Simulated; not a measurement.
```yaml
atoms:
  - { symbol: W, position_ang: [1.0079, -0.0011, 1.0141] }
  - { symbol: O, position_ang: [0.7951, -0.4048, 2.6884] }
  - { symbol: O, position_ang: [2.6839, 0.4012, 0.8126] }
  - { symbol: N, position_ang: [-1.3137, 0.3848, 0.6651] }
  - { symbol: C, position_ang: [-2.6140, -0.1862, 0.4728] }
  - { symbol: C, position_ang: [-1.0446, 1.6599, 0.5935] }
  - { symbol: N, position_ang: [0.2658, 1.9400, 0.7628] }
  - { symbol: C, position_ang: [0.8341, 3.2668, 0.7390] }
  - { symbol: H, position_ang: [-2.6178, -0.8738, -0.4030] }
  - { symbol: H, position_ang: [-3.3976, 0.5874, 0.3016] }
  - { symbol: H, position_ang: [-2.9154, -0.7913, 1.3552] }
  - { symbol: H, position_ang: [-1.7957, 2.4625, 0.3985] }
  - { symbol: H, position_ang: [1.0860, 3.6253, 1.7613] }
  - { symbol: H, position_ang: [0.1261, 3.9931, 0.2839] }
  - { symbol: H, position_ang: [1.7705, 3.2756, 0.1458] }
  - { symbol: N, position_ang: [0.7599, -1.9412, 0.2683] }
  - { symbol: C, position_ang: [0.7328, -3.2688, 0.8348] }
  - { symbol: C, position_ang: [0.5984, -1.6594, -1.0427] }
  - { symbol: N, position_ang: [0.6727, -0.3842, -1.3099] }
  - { symbol: C, position_ang: [0.4870, 0.1887, -2.6102] }
  - { symbol: H, position_ang: [1.7538, -3.6278, 1.0915] }
  - { symbol: H, position_ang: [0.2813, -3.9941, 0.1235] }
  - { symbol: H, position_ang: [0.1348, -3.2786, 1.7681] }
  - { symbol: H, position_ang: [0.4069, -2.4610, -1.7959] }
  - { symbol: H, position_ang: [-0.3892, 0.8758, -2.6177] }
  - { symbol: H, position_ang: [0.3204, -0.5836, -3.3959] }
  - { symbol: H, position_ang: [1.3706, 0.7950, -2.9059] }
```

Geometry: PBE-D4/def2-SVP; core potentials replace the inner electrons of W; not at a stationary point (largest force 1.4 eV/Å).

All numbers below come from RKS PBE0-D4/def2-TZVP.

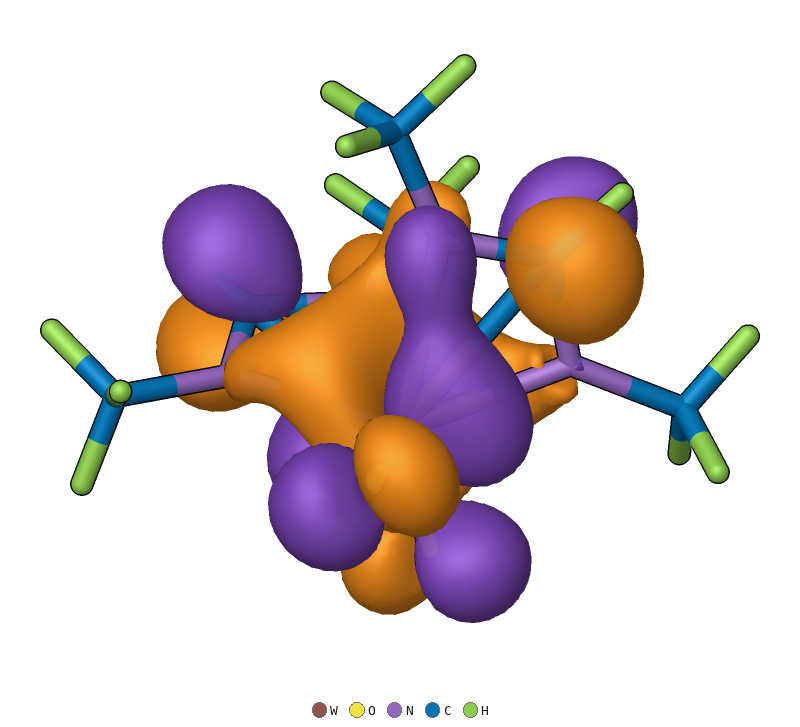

C6H14N4O2W (cis-WO2(fmdMe)2). One frontier orbital at ±0.08 Å⁻³ᐟ² (orange and purple are the two phases), seen from one side.

Which orbital is it: HOMO or LUMO?

The LUMO, at −1.37 eV. By Hirshfeld shares it lies mainly on W1 (about 40 %), O2 (about 10 %), O3 (about 10 %), C6 (about 10 %) and C18 (about 10 %).

Timing: the PBE0-D4/def2-TZVP single point behind this (27 atoms in its input) needed 12 s (wall time) on one NVIDIA H100 GPU, with 2 threads of AMD EPYC 7R13. Command: `dft run in.yaml --threads 2 --pin off --events-out ev --progress --plain --max-ram 32768MiB --backend cuda --devices 0, --max-vram 18GiB`. The host and GPU were shared, so the time is rough. The program was a development build.
